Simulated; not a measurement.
**BaCS3 (built on the sites of a database entry of BaCO3): phonon inputs changed**

Which inputs matter for the phonons of BaCS3 (built on the sites of a database entry of BaCO3), and which break the run?

Calculated with an electronic-structure code; DFT PBEsol, scalar-relativistic, plane waves, PAW.

The structure was built from a prototype and need not be the compound's stable phase.

**1. Starting point**

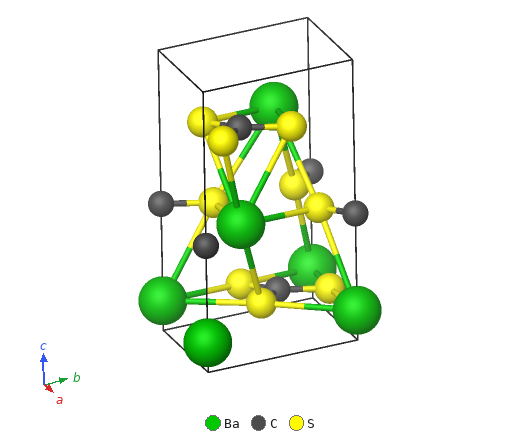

The cell as given, slightly off an axis (barium green, carbon dark grey, sulfur yellow). This picture shows the conventional cell, with its axes. Bonds to atoms that aren't drawn are left out. Some periodic images of atoms are drawn too.

**2. Linear response at the zone centre**

The cell comes from relaxations at this level that are not shown. The zone centre comes first: it holds the modes that light can see, as far as symmetry allows. The response to a homogeneous field gives the Born charges and the dielectric tensor, and its change with displacement the Raman tensors.

Contents of input.yaml:

```yaml
crystal:
  lattice:
    - [3.2391003176, 1.8700954403, 3.0470884048]
    - [-3.2391003176, 1.8700954403, 3.0470884048]
    - [0.0, -3.7401908806, 3.0470884048]
  atoms:
    - { symbol: Ba, position: [0.1057154144, 0.1057154144, 0.1057154144] }
    - { symbol: C, position: [0.4513926755, 0.4513926755, 0.4513926755] }
    - { symbol: S, position: [0.1386536028, 0.5961196436, 0.5961196436] }
    - { symbol: S, position: [0.5961196436, 0.1386536028, 0.5961196436] }
    - { symbol: S, position: [0.5961196436, 0.5961196436, 0.1386536028] }
kpoints:
  mp_grid: { grid: [6, 6, 6] }
hamiltonian:
  xc: pbesol
scf:
  occupations: { method: fixed }
output:
  eigenvalues: true
phonons:
  method: dfpt
  dielectric: true
  rigid_motions: translations
  raman: true
```

On the command line:

```
dft run input.yaml --threads 8 --pin off --max-ram 14336MiB --backend cpu --events-out ev --progress --plain --runs-dir out
```

Numbers of over 12 decimals in the logs are rounded to 6 here.

The log of the run:

```text
Engine: dft, aarch64-unknown-linux-gnu
Pseudopotentials: kind: paw
Pseudopotential: Ba, paw, valence charge 10, recommended cutoff 420 eV (normal), Ba.paw
Pseudopotential: C, paw, valence charge 4, recommended cutoff 420 eV (normal), C.paw
Pseudopotential: S, paw, valence charge 6, recommended cutoff 420 eV (normal), S.paw
Functional definition: PBEsol
  exchange = pbesol_x
  correlation = pbesol_c
Crystal: 5 atoms, lattice volume = 110.745 Å³
Basis set: ecut = 420 eV, 2165 PW (Γ), exchange–correlation on 72×72×72 points (8 copies of the dense FFT grid, shifted against one another)
Bands: 21, of which v1, the nominal top of the filled ones, is band 16 counted from 1 (15 counted from 0)
Symmetry: 6 space group operations
k-points: 112 of 216 (irreducible under 1 space group operation, time reversal used)
Non-local potential: Ba, projectors of the file, l = 0: 3, l = 1: 2, l = 2: 2, l = 3: 2
Non-local potential: C, projectors of the file, l = 0: 2, l = 1: 2, l = 2: 1
Non-local potential: S, projectors of the file, l = 0: 2, l = 1: 2, l = 2: 2
PAW form: soft (Blöchl's): semilocal exchange-correlation on the pseudo side does not see the compensation charge
PAW frozen core: Ba, regenerated for the run's functional, and the local potential with it (the file was generated under x = pbe(κ = 0.804, μ = 0.219515), c = pbe(β = 0.066725))
PAW frozen core: C, regenerated for the run's functional, and the local potential with it (the file was generated under x = pbe(κ = 0.804, μ = 0.219515), c = pbe(β = 0.066725))
PAW frozen core: S, regenerated for the run's functional, and the local potential with it (the file was generated under x = pbe(κ = 0.804, μ = 0.219515), c = pbe(β = 0.066725))
PAW one-centre angular grid: Ba, 194 points (default); XC on 64 Gauss nodes
PAW one-centre angular grid: C, 110 points (default); XC on 64 Gauss nodes
PAW one-centre angular grid: S, 110 points (default); XC on 64 Gauss nodes
Initial density: superposition of atomic densities (neutral atoms: chi_scale 0, normalization atom), corrected by the library's trained network
Initial wavefunctions: pseudopotential atomic-orbital guess
Functional: x = pbesol(κ = 0.804, μ = 0.123457), c = pbesol(β = 0.046)
SCF iter   1: F=—  HF=-8767.755925 eV  |F-HF|=—  |Δ(HF+E_count)|=         —  Δρ=5.03e-3  dr2=3.91e-2  ethr=1.77e-3  ⟨swp⟩=4.8  Hψ=11100  notcnv=0  defer=317
preconditioner: auto → Resta (q_TF=auto, 2.218 Å⁻¹)  ε∞=4.1  [insulator: Δε(μ)=0.709 eV  Ē_g=11.006 eV  n_scr=20 (ndim 8)  ℏωp=19.3 eV  f_vac=0.000  ε∞_Penn≈4.1]
SCF iter   2: F=—  HF=-8767.745696 eV  |F-HF|=—  |Δ(HF+E_count)|=   1.02e-2  Δρ=2.19e-3  dr2=8.24e-3  ethr=1.22e-4  ⟨swp⟩=2.5  Hψ=4417  notcnv=0  defer=335
SCF iter   3: F=—  HF=-8767.744740 eV  |F-HF|=—  |Δ(HF+E_count)|=   9.56e-4  Δρ=8.98e-4  dr2=1.16e-3  ethr=2.58e-5  ⟨swp⟩=2.5  Hψ=3535  notcnv=0  defer=335
SCF iter   4: F=—  HF=-8767.744731 eV  |F-HF|=—  |Δ(HF+E_count)|=   9.28e-6  Δρ=2.82e-4  dr2=6.43e-5  ethr=3.61e-6  ⟨swp⟩=2.4  Hψ=4101  notcnv=0  defer=335
SCF iter   5: F=—  HF=-8767.744771 eV  |F-HF|=—  |Δ(HF+E_count)|=   3.95e-5  Δρ=6.20e-5  dr2=8.41e-6  ethr=2.01e-7  ⟨swp⟩=2.6  Hψ=4073  notcnv=0  defer=335
SCF iter   6: F=—  HF=-8767.744770 eV  |F-HF|=—  |Δ(HF+E_count)|=   9.04e-7  Δρ=1.25e-5  dr2=1.94e-7  ethr=2.63e-8  ⟨swp⟩=2.0  Hψ=3224  notcnv=0  defer=129
SCF iter   7: F=—  HF=-8767.744773 eV  |F-HF|=—  |Δ(HF+E_count)|=   2.92e-6  Δρ=2.85e-6  dr2=1.17e-8  ethr=6.05e-10  ⟨swp⟩=2.0  Hψ=3741  notcnv=0  defer=124
SCF iter   8: F=—  HF=-8767.744773 eV  |F-HF|=—  |Δ(HF+E_count)|=   1.90e-9  Δρ=5.17e-7  dr2=3.47e-10  ethr=3.64e-11  ⟨swp⟩=2.0  Hψ=3598  notcnv=0  defer=124
SCF iter   9: F=-8767.744773 eV  HF=-8767.744773 eV  |F-HF|=1.64e-11  |Δ(HF+E_count)|=  3.02e-10  Δρ=1.04e-7  dr2=1.40e-11  ethr=1.00e-12  ⟨swp⟩=12.7  Hψ=19315  notcnv=0
SCF 1 converged in 9 iterations: F = -8767.744773 eV  dr2 = 1.40e-11
  greatest PAW one-centre occupation: 0.954 electrons in one spin orbital (limit 2), on the Ba atom at site 0 (counted from 0), in its partial waves of l = 0
NSCF: frozen V_eff on 6 k-points
DFPT response loops at Γ: preconditioner auto → Resta (q_TF=auto, 2.218 Å⁻¹)  ε∞=9.3 (no band partly filled); β = 1.00, the filter's whole step (`scf.mixing.beta` (0.50) is not read by the response loops at its default; to damp them type it under 1.00, their step now; it binds the ground state too); Broyden in place of MSR1
── the response to a field inside a basis, on 8×8×8 k-points: an SCF that follows is theirs, and a resumed run solves both again ──
Bands: 17, of which v1, the nominal top of the filled ones, is band 16 counted from 1 (15 counted from 0)
k-points: 60
Initial density: handed on by an earlier stage of this run
Initial wavefunctions: pseudopotential atomic-orbital guess (no wavefunctions were taken with the density)
Eigensolver: Dense (60 Hₖ)
SCF iter   1: F=—  HF=-8767.739804 eV  |F-HF|=—  |Δ(HF+E_count)|=         —  Δρ=1.03e-4  dr2=3.01e-6  ethr=1.00e-1
preconditioner: auto → Resta (q_TF=auto, 2.218 Å⁻¹)  ε∞=5.8  [insulator: Δε(μ)=0.718 eV  Ē_g=8.864 eV  n_scr=20 (ndim 8)  ℏωp=19.3 eV  f_vac=0.000  ε∞_Penn≈5.8]
SCF iter   2: F=—  HF=-8767.739806 eV  |F-HF|=—  |Δ(HF+E_count)|=   1.58e-6  Δρ=5.39e-5  dr2=6.82e-7  ethr=9.40e-9
SCF iter   3: F=—  HF=-8767.739807 eV  |F-HF|=—  |Δ(HF+E_count)|=   7.16e-7  Δρ=1.22e-5  dr2=8.74e-8  ethr=2.13e-9
SCF iter   4: F=—  HF=-8767.739807 eV  |F-HF|=—  |Δ(HF+E_count)|=   2.28e-8  Δρ=1.46e-6  dr2=2.56e-9  ethr=2.73e-10
SCF iter   5: F=—  HF=-8767.739807 eV  |F-HF|=—  |Δ(HF+E_count)|=   1.04e-9  Δρ=2.65e-7  dr2=1.06e-10  ethr=8.00e-12
SCF iter   6: F=-8767.739807 eV  HF=-8767.739807 eV  |F-HF|=3.64e-12  |Δ(HF+E_count)|=  7.28e-11  Δρ=5.42e-8  dr2=4.89e-12  ethr=1.00e-12
SCF 1 converged in 6 iterations: F = -8767.739807 eV  dr2 = 4.89e-12
DFPT response loops at Γ: preconditioner auto → Resta (q_TF=auto, 2.218 Å⁻¹)  ε∞=9.1 (no band partly filled); β = 1.00, the filter's whole step (`scf.mixing.beta` (0.50) is not read by the response loops at its default; to damp them type it under 1.00, their step now; it binds the ground state too); Broyden in place of MSR1
DFPT response loops at Γ: mixed as the last ones told, above
WARN: field response: ε∞ stands inside a basis, on 8×8×8 points; the force constants stand on the 6×6×6 k-mesh, whose period is 12.65 times the interband length at k = (-0.5000, -0.5000, -0.5000), direct gap 0.691 eV, under 14: take them and everything formed from them as unconverged, and compare with a denser kpoints.mp_grid
SCF converged after 9 iterations
Free energy (F): -8767.744773 eV
Harris-Foulkes:  -8767.744773 eV  (|F-HF|=1.64e-11)
Internal energy: -8767.744773 eV  (E = F + TS)
E sigma→0 (E₀):  -8767.744773 eV
Fermi energy:    6.738064 eV
--- Per-component energies (eV) ---
  E_band       = -61.735713
  E_kinetic    = 577.976259
  E_local      = -795.970507  (includes V_loc(G=0)·N_el)
  E_nonlocal   = 171.375473
  E_hartree    = 250.027564
  E_xc         = -502.968504
  E_vxc        = -457.004402  (∫ρ·V_xc dr)
  E_paw        = -6987.925587  (= ΣΔE_a)
  E_vpaw       = -58.167665  (= ΣTr[D̂ρ^β])
  E_aug_tail   = 0.000009  (compensation charges beyond the density's cutoff)
  E_ewald      = -1480.617862
  E_core_change = 0.358382  (= ΣΔE_core)
  E_smearing   = -0.000000  (= −TS)
  E_closure    = 0.000000  (closes the sum)
  Σ components = -8767.744773   (vs F -8767.744773, Δ=0.00e0)
--- Band table (eV; the first three rows and the last of 112) ---
  k-point 0: bands = [... 12 lower, 4.3965, 5.7166, 5.7166, 5.9799, 8.1980, 9.1461, 9.1461, 9.2093, ... 1 higher]
  k-point 1: bands = [... 12 lower, 4.4656, 5.4588, 5.5089, 5.8011, 8.2092, 9.3047, 9.5209, 9.5866, ... 1 higher]
  k-point 2: bands = [... 12 lower, 4.3327, 5.2011, 5.2073, 5.4512, 8.3919, 9.7316, 10.3059, 10.5838, ... 1 higher]
  k-point 111: bands = [... 12 lower, 4.8288, 6.2056, 6.2056, 6.7381, 7.4291, 9.3914, 10.9079, 10.9079, ... 1 higher]
--- Phonons (Γ-DFPT): 6 representative perturbations + reference, on 112 of 216 k-points (Σ response iterations 18) ---
  k mesh reduced under 1 symmetry operation, with k and −k counted as one. Each operation leaves every solved perturbation unchanged. A smaller set is not considered because the run solves the response to a homogeneous field
  ASR residual: 5.303e-5 → 0.000e0 eV/Å²; symmetrization residual: 1.421e-6 eV/Å²
  ASR residual per site (eV/Å²): 5.30e-5 4.05e-5 4.01e-5 4.01e-5 4.01e-5
  Γ frequencies (cm⁻¹): 0.00 0.00 0.00 54.47 107.61 107.61 123.20 123.20 129.47 300.90 300.90 489.26 524.55 906.23 906.23
  ε∞ (high-frequency dielectric tensor):
        7.013689     0.000000     0.000000
        0.000000     7.013689     0.000000
        0.000000     0.000000     4.543386
  ε⁰ (static dielectric tensor: ions relaxed, cell fixed):
       13.213949    -0.000000    -0.000000
       -0.000000    13.213949     0.000000
       -0.000000     0.000000    21.848220
  ε⁰ − ε∞ (ionic part):
        6.200260    -0.000000    -0.000000
       -0.000000     6.200260     0.000000
       -0.000000     0.000000    17.304835
  softest optical mode at Γ: 54.47 cm⁻¹; the repairs (sum rule, projections) moved no ω² at Γ by more than (1.18 cm⁻¹)²
  Born effective charges Z* (e; rows j = field, columns β = displacement):
    site 0:
         3.05208    0.00000    0.00000
        -0.00000    3.05208    0.00000
         0.00000    0.00000    2.67939
    site 1:
         2.84070    0.00000    0.00000
        -0.00000    2.84070    0.00000
         0.00000   -0.00000   -0.96295
    site 2:
        -2.32141   -0.61861    0.16137
        -0.61861   -1.60711    0.09317
         0.24560    0.14180   -0.57214
    site 3:
        -2.32141    0.61861   -0.16137
         0.61861   -1.60711    0.09317
        -0.24560    0.14180   -0.57214
    site 4:
        -1.24995   -0.00000   -0.00000
        -0.00000   -2.67857   -0.18634
        -0.00000   -0.28360   -0.57214
  Z* charge neutrality: 1.944e-3 e pre-enforcement
  solved inside a basis spanned on kpoints, on 8×8×8 k-points transformed towards the longest dipole: ε∞ is read to err by 2.4e-2, Z* by 1.7e-2 e (field_mesh: kpoints solves on kpoints); Z* is corrected for what the basis lacks
  Raman tensors (in the event stream and the table raman_tensors.tsv): an entry may err by 5.4e-2 Å², one of the second-order susceptibility by 3.1e-1 pm/V (basis, points and sum rule); their sum over the sites missed zero by 4.838e-4 Å² ahead of its enforcement
  optical modes at Γ without the LO–TO term, one row a degenerate level:
      ω (cm⁻¹)  modes    IR ((D/Å)²/amu)  static Raman (Å⁴/amu)  depolarisation
         54.47      1             2.6515                 2.2361           0.639
        107.61      2             6.3044               243.2579           0.750
        123.20      2             0.5905               442.1678           0.750
        129.47      1             0.0000                 0.0000               —
        300.90      2             0.4449               416.8530           0.750
        489.26      1             0.5307               812.1515           0.032
        524.55      1             0.6853               361.9484           0.062
        906.23      2            45.7271               514.7773           0.750
  optical modes at Γ + LO–TO along q̂ = [1.0000, 0.0000, 0.0000]:
      ω (cm⁻¹)  modes    IR ((D/Å)²/amu)  static Raman (Å⁴/amu)  depolarisation
         54.47      1             2.6515                 2.2361           0.639
        107.61      1             3.1522               121.6289           0.750
        121.24      1             0.0826               274.3164           0.750
        123.20      1             0.2952               221.0839           0.750
        129.47      1             0.0000                 0.0000               —
        144.11      1             2.8291                48.5633           0.750
        300.90      1             0.2225               208.4265           0.750
        301.95      1             0.2379               137.5769           0.750
        489.26      1             0.5307               812.1515           0.032
        524.55      1             0.6853               361.9484           0.062
        906.23      1            22.8635               257.3886           0.750
        940.63      1            23.3839               169.6770           0.750
  optical modes at Γ + LO–TO along q̂ = [0.0000, 1.0000, 0.0000]:
      ω (cm⁻¹)  modes    IR ((D/Å)²/amu)  static Raman (Å⁴/amu)  depolarisation
         54.47      1             2.6515                 2.2361           0.639
        107.61      1             3.1522               121.6289           0.750
        121.24      1             0.0826               274.3164           0.750
        123.20      1             0.2952               221.0839           0.750
        129.47      1             0.0000                 0.0000               —
        144.11      1             2.8291                48.5633           0.750
        300.90      1             0.2225               208.4265           0.750
        301.95      1             0.2379               137.5769           0.750
        489.26      1             0.5307               812.1515           0.032
        524.55      1             0.6853               361.9484           0.062
        906.23      1            22.8635               257.3886           0.750
        940.63      1            23.3839               169.6770           0.750
  optical modes at Γ + LO–TO along q̂ = [0.0000, 0.0000, 1.0000]:
      ω (cm⁻¹)  modes    IR ((D/Å)²/amu)  static Raman (Å⁴/amu)  depolarisation
        107.61      2             6.3044               243.2579           0.750
        118.21      1             2.5407                84.0766           0.018
        123.20      2             0.5905               442.1678           0.750
        129.47      1             0.0000                 0.0000               —
        300.90      2             0.4449               416.8530           0.750
        491.47      1             0.4885              1148.2568           0.035
        527.62      1             0.8384               133.3951           0.072
        906.23      2            45.7271               514.7773           0.750
```

It took 3.5 min on 8 threads of Arm Neoverse N1, shared host; peak memory 2.4 GiB.

In the SCF lines HF is the Harris–Foulkes energy and dr2 the Hartree energy of the density residual, in eV; the loop may stop once dr2 is under the threshold and the program's other checks hold. Hψ counts applications of the Hamiltonian.

Numbers from this step:

| Property | Result |
| --- | --- |
| gap on the k-mesh | 0.6910 eV |
| volume per atom | 22.15 Å³ |
| sum-rule residual before enforcement | 5.30e-5 eV/Å² |
| miss of the charge sum rule | 0.001944 e |
| estimated error of the dielectric tensor | 0.02397 |
| estimated error of the Born charges | 0.01745 e |
| point group | 3m |
| highest optical mode at the zone centre (no LO-TO term) | 906.2 cm⁻¹ |
| lowest optical zone-centre mode | 54.47 cm⁻¹ |
| mean high-frequency dielectric constant | 6.190 |
| largest Born charge (third of the trace) | 2.928 e |
| mean static dielectric constant | 16.09 |
| top of the zone-centre spectrum with the field | 940.6 cm⁻¹ |

Without the LO-TO term. Patterns of degenerate modes are one choice out of their space. The modes at Γ (shares of kinetic energy by element, %):

```
mode  frequency (cm⁻¹)  symmetry  Ba %  C %  S %
   1               0.0  acoustic    56    5   39
   2               0.0  acoustic    56    5   39
   3               0.0  acoustic    56    5   39
   4              54.5        A1    44    5   51
   5             107.6         E    35    6   58
   6             107.6         E    35    6   58
   7             123.2         E     8    2   90
   8             123.2         E     8    2   90
   9             129.5        A2     0    0  100
  10             300.9         E     1    4   95
  11             300.9         E     1    4   95
  12             489.3        A1     0   72   28
  13             524.5        A1     0   19   81
  14             906.2         E     0   83   17
  15             906.2         E     0   83   17
```

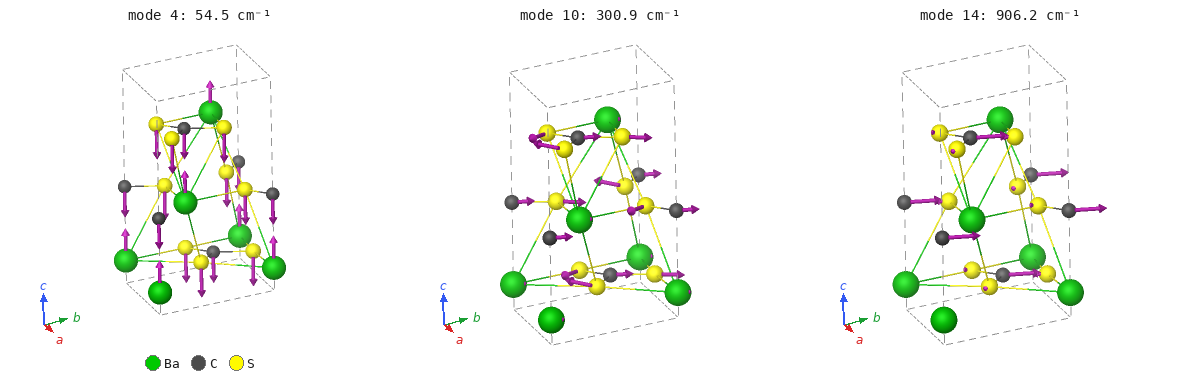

Displacement patterns of modes 4, 10 and 14 at Γ; arrows are exaggerated. Bonds to atoms that aren't drawn are left out. Some periodic images of atoms are drawn too.

Before it was imposed, the acoustic sum rule was missed by 5.3e-5 eV/Å² and the charge sum rule by 0.0019 e. Small misses are needed for a sound result but don't prove that mesh and cutoff are converged. The lowest optical mode is real, 54.5 cm⁻¹.

The log warns of the k mesh: “the force constants stand on the 6×6×6 k-mesh, whose period is 12.65 times the interband length at k = (-0.5000, -0.5000, -0.5000), direct gap 0.691 eV, under 14: take them and everything formed from them as unconverged”.

(Continued in part 2 of 3.)

[Logs are printed without paths, hosts, clocks, repeated set-up lines and the standing remarks that a program may print on its own settings, such as how far it seeks lower states.]

[Hosts, paths, dates, database ids (printed as entryN), source tags and the programs' standing remarks are cut or masked in the printed files.]
